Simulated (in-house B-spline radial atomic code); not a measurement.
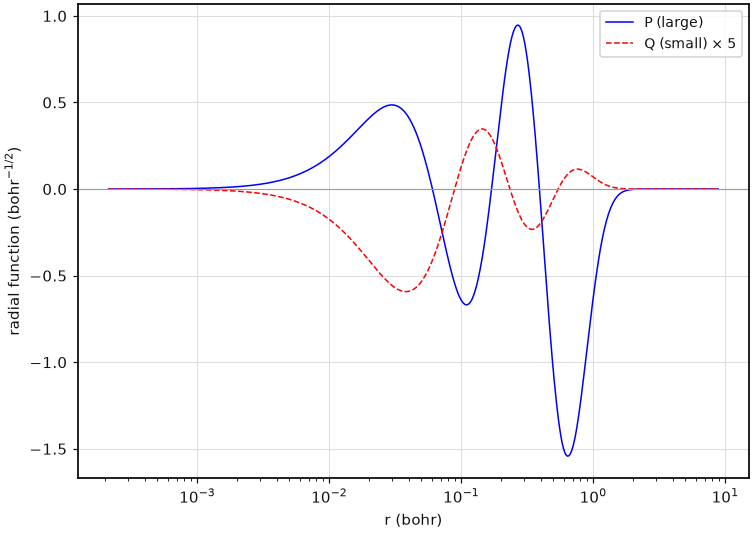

System: Pu³¹⁺ (Z = 94, 63 electrons), configuration [Kr] 4d10 4f13 5s2 5p1 8g1 (open shells shared over both j by 2j + 1). Method: Dirac-Hartree-Fock, average of configuration, Fermi nucleus, basis-set limit; computed with an in-house B-spline radial code.

```
Z = 94
electrons = 63.0
configuration = [Kr] 4d10 4f13 5s2 5p1 8g1
hamiltonian = dirac
method = hf
spin_polarised = False
nucleus = fermi
rms_radius = 5.8948
mass_number = 244
atomic_mass = 244.064204401
speed_of_light = 137.035999084
```

The plot shows the large and small radial components of the 5p3/2 spinor.

**Read the plot.**

The spinor has κ = −2: the large component has l = 1 and 3 radial nodes (r = 0.0607, 0.170 and 0.392 bohr), the small one has l = 2. The small component carries 0.14 % of the norm; ⟨r⟩ = 0.649 bohr and the eigenvalue is −1011 eV.

The calculation behind this took 1.2 s of wall time on one thread (processor not recorded).
